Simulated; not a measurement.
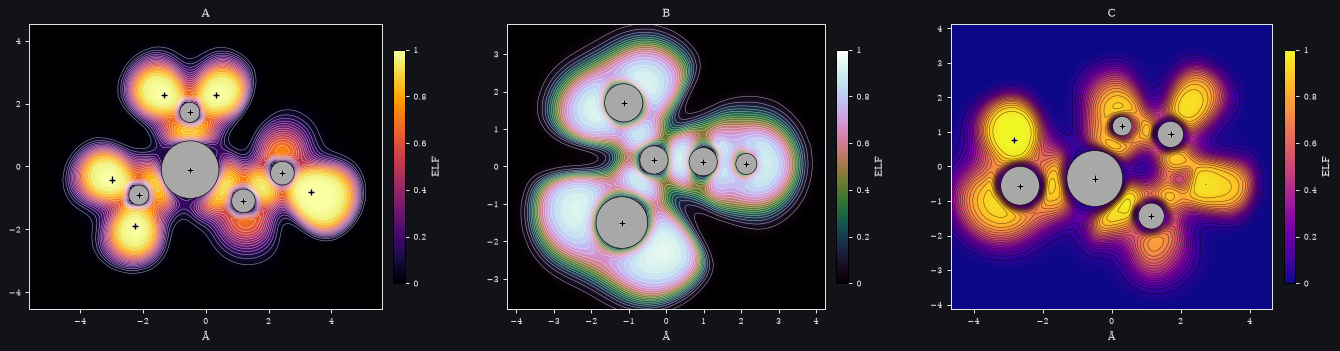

The ELF of 3 systems, each on a plane through atoms (crosses mark nuclei in the plane; grey discs cover the cores).

The calculation used an electronic-structure code, RKS PBE0-D4/def2-TZVPP.

System 1: C2HClOSe, the plane of atoms Cl1, C3 and Se4. Geometry: PBE0-D4/def2-TZVP.

```yaml
atoms:
  - { symbol: Cl, position_ang: [1.5274, -0.6463, -1.3514] }
  - { symbol: C, position_ang: [-0.0447, -0.9451, 0.7496] }
  - { symbol: C, position_ang: [0.4263, -0.0990, -0.1410] }
  - { symbol: Se, position_ang: [-0.1483, 1.6765, 0.0671] }
  - { symbol: O, position_ang: [-0.4648, -1.6729, 1.5413] }
  - { symbol: H, position_ang: [-1.2538, 1.6231, -0.9117] }
```

System 2: C2H9GaN2, the plane of atoms C2, Ga3 and N4. Geometry: PBE0-D4/def2-TZVP.

```yaml
atoms:
  - { symbol: C, position_ang: [-1.2921, 1.4660, 0.7382] }
  - { symbol: C, position_ang: [0.1540, 1.2377, 0.3104] }
  - { symbol: Ga, position_ang: [0.5308, -0.5925, -0.3031] }
  - { symbol: N, position_ang: [-0.7573, -1.8820, -0.2386] }
  - { symbol: N, position_ang: [2.1457, -1.1095, -0.9738] }
  - { symbol: H, position_ang: [-1.9902, 1.2781, -0.0822] }
  - { symbol: H, position_ang: [-1.4601, 2.4932, 1.0760] }
  - { symbol: H, position_ang: [-1.5785, 0.8048, 1.5606] }
  - { symbol: H, position_ang: [0.4298, 1.9262, -0.4948] }
  - { symbol: H, position_ang: [0.8372, 1.4635, 1.1358] }
  - { symbol: H, position_ang: [-0.6542, -2.8053, -0.6225] }
  - { symbol: H, position_ang: [-1.7150, -1.6845, -0.0068] }
  - { symbol: H, position_ang: [2.3840, -2.0652, -1.1761] }
  - { symbol: H, position_ang: [2.9659, -0.5308, -0.9233] }
```

System 3: C2H6AlNOS, the plane of atoms S1, Al2 and C3. Geometry: PBE0-D4/def2-TZVP.

```yaml
atoms:
  - { symbol: S, position_ang: [0.9818, 3.2144, 0.2639] }
  - { symbol: Al, position_ang: [0.3604, 1.1322, 0.1795] }
  - { symbol: C, position_ang: [0.7626, -0.6132, 0.9881] }
  - { symbol: N, position_ang: [0.1056, -1.4674, -0.0273] }
  - { symbol: C, position_ang: [-1.0507, -0.8227, -0.6182] }
  - { symbol: O, position_ang: [-0.8535, 0.5605, -0.8873] }
  - { symbol: H, position_ang: [0.0926, 3.5581, -0.6862] }
  - { symbol: H, position_ang: [0.2956, -0.7725, 1.9662] }
  - { symbol: H, position_ang: [1.8088, -0.8995, 1.0949] }
  - { symbol: H, position_ang: [0.7706, -1.6809, -0.7604] }
  - { symbol: H, position_ang: [-1.2970, -1.3402, -1.5489] }
  - { symbol: H, position_ang: [-1.8998, -0.9242, 0.0697] }
```

Question: Match each panel to its system.

Answer: Panel A is system 2, C2H9GaN2: the plane holds C, Ga, N and H. C–C (1.53 Å): the ELF peaks at about 0.95 between the atoms (a shared electron pair). Panel B is system 1, C2HClOSe: the plane holds Cl, C, Se and O. C–O (1.15 Å): the ELF peaks at about 0.85 between the atoms (a short, multiple covalent bond). Panel C is system 3, C2H6AlNOS: the plane holds S, Al, C, O and H. C–O (1.42 Å): the ELF peaks at about 0.85 between the atoms, as expected for a shared but strongly polarised pair.

Cost: 3 timed runs behind this (PBE0-D4/def2-TZVPP single point; inputs of 6 to 14 atoms) took 1.9 to 26 s of wall time each, on 4 threads of Arm Neoverse V2 or Intel Xeon Platinum 8488C (where recorded). Launch command: `dft run in.yaml --threads 4 --pin off --events-out ev --progress --plain --max-ram 10444MiB`. Some hosts were shared with other jobs. The program was a development build.
